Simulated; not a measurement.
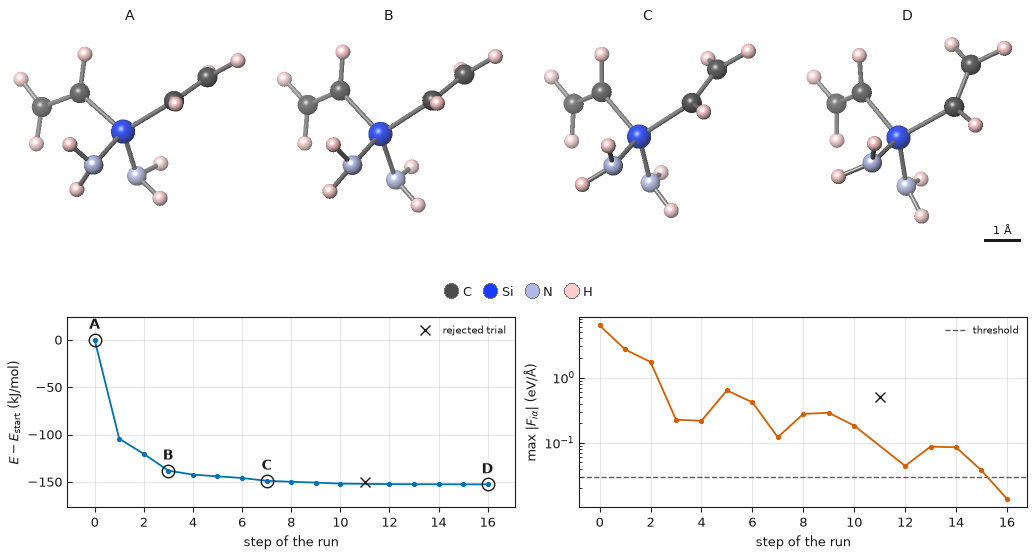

Frames of a relaxation of C₄H₁₀N₂Si (coarse preliminary run), marked on the history of the run. A ball-and-stick model, seen at a tilt.

The start comes from a force field.

The calculation used RKS PBE-D4/def2-SVP.

The input:
```yaml
crystal:
  periodic: [false, false, false]
  atoms:
    - {symbol: C, position_ang: [1.708400, -1.716700, 1.186700]}
    - {symbol: C, position_ang: [1.152000, -0.456100, 0.933000]}
    - {symbol: Si, position_ang: [-0.013500, 0.017500, -0.405000]}
    - {symbol: N, position_ang: [-1.062500, -1.166400, -0.641600]}
    - {symbol: N, position_ang: [0.763800, -0.159500, -1.902400]}
    - {symbol: C, position_ang: [-0.772700, 1.644600, -0.227600]}
    - {symbol: C, position_ang: [-1.585000, 2.032000, 0.742700]}
    - {symbol: H, position_ang: [1.444600, -2.516300, 0.554800]}
    - {symbol: H, position_ang: [2.341700, -1.821500, 2.048900]}
    - {symbol: H, position_ang: [1.439700, 0.369400, 1.608100]}
    - {symbol: H, position_ang: [-1.681400, -0.901800, -1.436400]}
    - {symbol: H, position_ang: [-1.772900, -1.149100, 0.153900]}
    - {symbol: H, position_ang: [1.679700, 0.174700, -1.820900]}
    - {symbol: H, position_ang: [0.779000, -1.141900, -2.040900]}
    - {symbol: H, position_ang: [-0.521500, 2.308300, -1.016900]}
    - {symbol: H, position_ang: [-1.901700, 1.420500, 1.581100]}
    - {symbol: H, position_ang: [-2.016800, 3.061900, 0.722700]}
basis:
  gaussian: {orbitals: def2-SVP}
hamiltonian: {xc: pbe, dispersion: d4}
relax: {f_tol: 0.03, max_steps: 200}
```

Launched with:
```bash
dft run in.yaml --threads 4 --pin off --events-out ev --progress --plain --max-ram 11315MiB
```

### Describe the path.

The largest move after the best rigid fit is that of H16, 1.30 Å. By element the largest moves are H 1.30 Å, C 0.61 Å, N 0.37 Å, Si 0.17 Å. Some distances before and after: Si3–N4 1.599 → 1.751 Å, Si3–C6 1.804 → 1.885 Å, Si3–N5 1.696 → 1.750 Å, C1–H8 1.053 → 1.105 Å. Bond angles that change, for instance: Si3–N5–H14 103.5° → 117.4°, H11–N4–H12 99.7° → 109.9°, Si3–N4–H12 108.3° → 117.7°. Among other motions, groups turn about Si3–C6 by about 45°, Si3–N5 by about 35°, C2–Si3 by about 30°. After 15 accepted moves (16 points after the start) the energy has fallen by 152.6 kJ/mol. Largest force component: 6.3 eV/Å at the start, 0.014 eV/Å at the end. The line search rejected the trial step at point 11 of the run, counted from 0. Cost: 39 s on 4 threads of Arm Neoverse V2 (shared host). From step 0 to 3: H13 moves most (0.44 Å), energy −138.1 kJ/mol. From step 3 to 7: H13 moves most (0.50 Å), energy −10.7 kJ/mol. From step 7 to 16: H16 moves most (0.66 Å), energy −3.80 kJ/mol.
